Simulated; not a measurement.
| atom | x (Å) | y (Å) | z (Å) |
| --- | --- | --- | --- |
| O | -0.2303 | -2.0027 | 0.5969 |
| Se | 1.1985 | -1.6229 | 1.9350 |
| Si | 1.1610 | -2.4057 | -0.2027 |

Geometry: PBE0-D3(BJ)/pcseg-1.

The calculation used an electronic-structure code, isolated molecule in a Gaussian basis; Kohn-Sham density functional theory, functional PBE0.

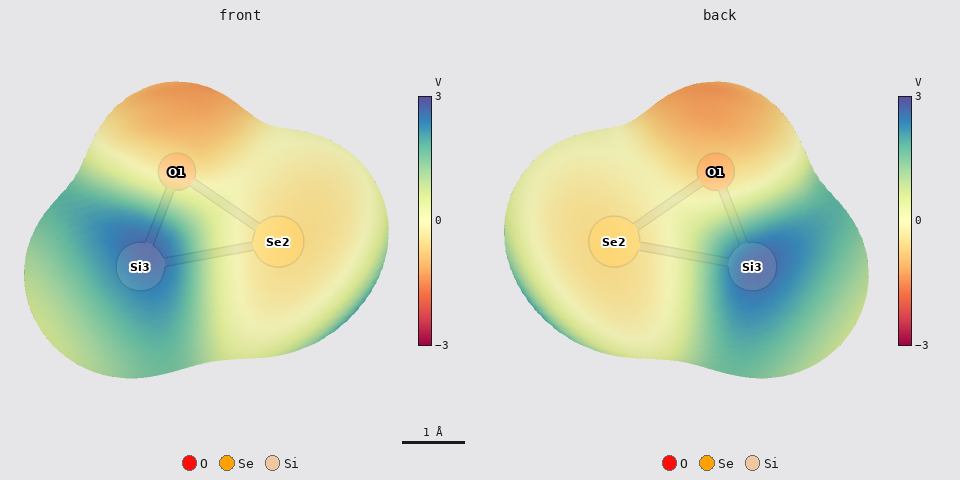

OSeSi (SMILES [O+]1=[Si-][Se]1). The molecular electrostatic potential painted on the density surface at 0.004 e/bohr³, seen from the front and from behind; red is negative and blue positive.

Question: Describe the electrostatic potential map.

Answer: The most negative region (about −1.3 V) lies over O1, the most positive (about +2.7 V) over Si3. O1 is a likely acceptor of a hydrogen bond.

Question: How polar is the molecule by this calculation?

Answer: Its dipole moment is 2.08 D.

Cost: the run behind this (3 atoms in its input) took 2.7 s on one thread of Intel Xeon 6975P-C (Granite Rapids). The host was shared with other jobs. The program was a development build.
